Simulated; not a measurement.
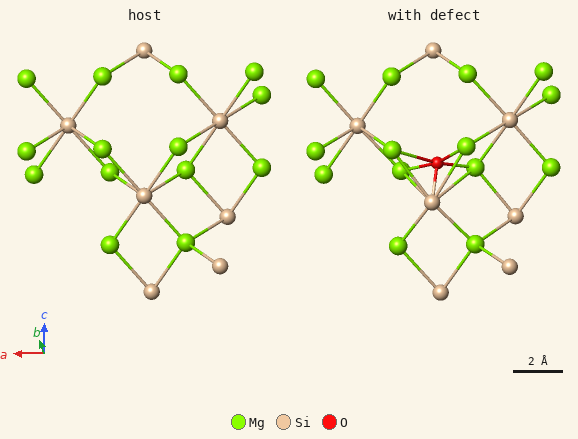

Left: perfect Mg2Si. Right: the same region with one point defect, after relaxing the atoms in a supercell of 96 sites. The picture is a ball-and-stick view of the atoms within 6.0 Å of one point, in a slice 4.2 Å thick across the line of sight, seen from a free direction.

These are results of an electronic-structure code, DFT, PBEsol, PAW, plane waves, not measurements. Set-up: plane-wave cutoff 420 eV; k-point mesh 1 × 1 × 1; mesh shifted by (0.25, 0.25, 0.25); no spin polarisation. Fermi-Dirac smearing of 0.01 eV. The axes drawn are those of the host's conventional cell.

Q: Which defect is it?

A: An extra oxygen atom is put between the host's atoms (an interstitial).

The charge state of the cell is 0.

Q: How does the lattice respond?

A: The O atom starts at a place that has, in the undisturbed host, about 4 Mg at 2.37 to 2.38 Å, 1 Si at 2.37 Å around it and ends with 1 Si at 1.80 Å, 3 Mg at 2.05 to 2.15 Å. Of the host's atoms, a silicon atom moves furthest from its site, by 0.31 Å. The O atom itself moves about 0.90 Å from where it was put, the exact value depending on how a shift of the host is counted.

Time and hardware: the PBEsol relaxation behind this (97 atoms in its input) took 16 s of wall time on one NVIDIA H100 GPU, with 4 threads of AMD EPYC 7R13. Launch command: `dft run in.yaml --threads 4 --pin off --max-ram 38950MiB --runs-dir r --events-out ev --progress --plain --backend cuda --devices 0, --max-vram 37GiB`. The machine was shared, and the program was a development build.
